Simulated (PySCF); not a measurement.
## Electronic structure of C3H2F4 (SMILES C=C(F)C(F)(F)F) in real space

```yaml
atoms:
  - { symbol: C, position_ang: [1.1935, -0.4123, -0.6861] }
  - { symbol: C, position_ang: [0.4282, 0.3565, 0.0616] }
  - { symbol: F, position_ang: [0.8666, 1.5002, 0.6062] }
  - { symbol: C, position_ang: [-1.0189, 0.0786, 0.4128] }
  - { symbol: F, position_ang: [-1.8384, 1.0471, -0.0125] }
  - { symbol: F, position_ang: [-1.2056, -0.0399, 1.7327] }
  - { symbol: F, position_ang: [-1.4400, -1.0633, -0.1454] }
  - { symbol: H, position_ang: [2.2139, -0.1377, -0.8848] }
  - { symbol: H, position_ang: [0.8142, -1.3231, -1.1098] }
```

Geometry: GFN2-xTB.

All numbers below come from PBE0/pcSseg-1, SCF density, gas phase, non-relativistic in PySCF 2.14.0.

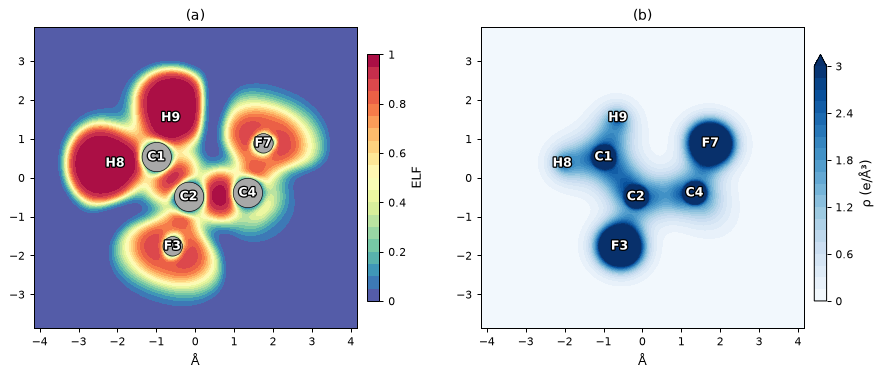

Figure 1. (a) electron localisation function; (b) total electron density on the plane of atoms C1, C2 and F3. Grey discs cover the atomic cores in the ELF map.

Read the bonding off the picture.

- The section cuts through C, F and H sites.
- C–C (1.32 Å): ρ is about 2.4 e/Å³ halfway; the ELF peaks at about 0.90 between the atoms; a multiple bond.
- C–F (1.34 Å): ρ at the midpoint is about 2.3 e/Å³; the ELF peaks at about 0.85 between the atoms: a polar covalent bond.
- C–H (1.07 Å): the density is about 2.1 e/Å³ at the midpoint; the ELF climbs to about 1 towards the hydrogen, as it does in any bond to H: a covalent bond by its length.
- C–C (1.51 Å): the density is about 1.8 e/Å³ at the midpoint; the ELF peaks at about 1 between the atoms, as expected for localised, covalent bonding.
- The ELF also peaks beside F3 and F7, away from the bonds: lone-pair regions.

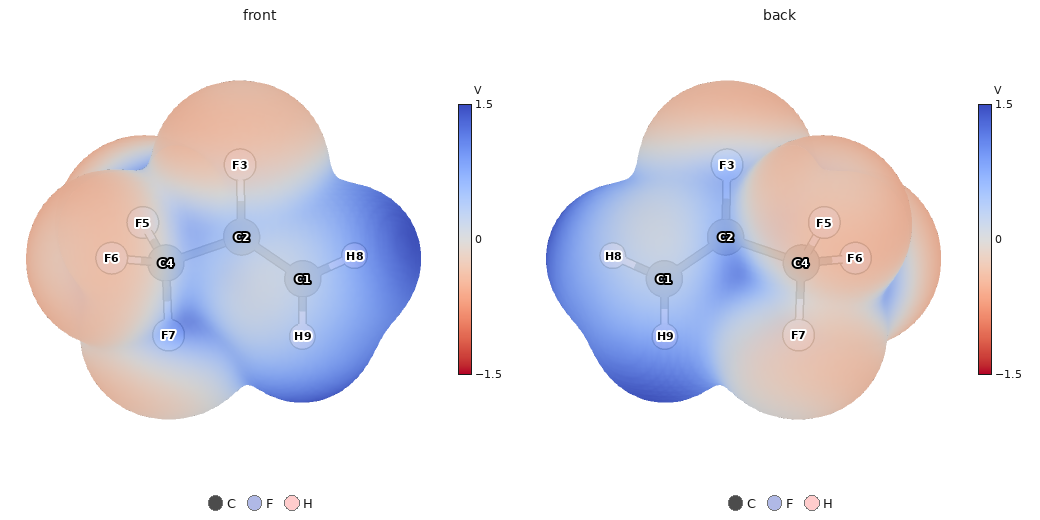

Figure 2. The electrostatic potential painted on the density surface at 0.002 e/bohr³, seen from the front and from behind; red is negative and blue positive.

Describe the electrostatic potential map.

The most negative region (about −0.5 V, or −12 kcal/mol for a unit charge) lies over F3, F5 and F6, the most positive (about +1.4 V, or +32 kcal/mol for a unit charge) over H8 and H9.

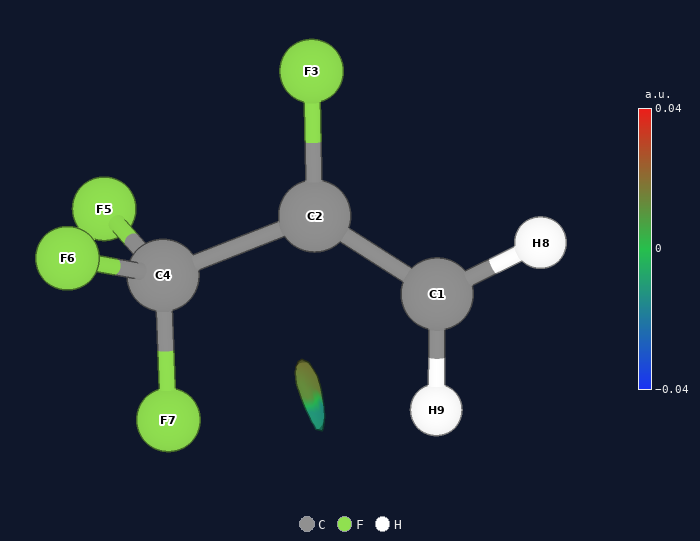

Figure 3. Non-covalent interaction (NCI) plot: the surface where the reduced density gradient is 0.5, for densities under 0.05 a.u., coloured by sign(λ₂)ρ; seen at a tilt.

What holds or crowds the atoms apart from the covalent bonds?

Between F7 and C4 on one side and C1 and H9 on the other: a weak contact, attractive (blue-green) on one side and crowded (olive to red) on the other.

Time and hardware: the PBE0/pcSseg-1 NMR shielding run behind this (9 atoms in its input) took 14 s (wall time) on one thread of Arm Neoverse V1, with a peak memory of 0.65 GiB. The host was shared, so the time is rough.
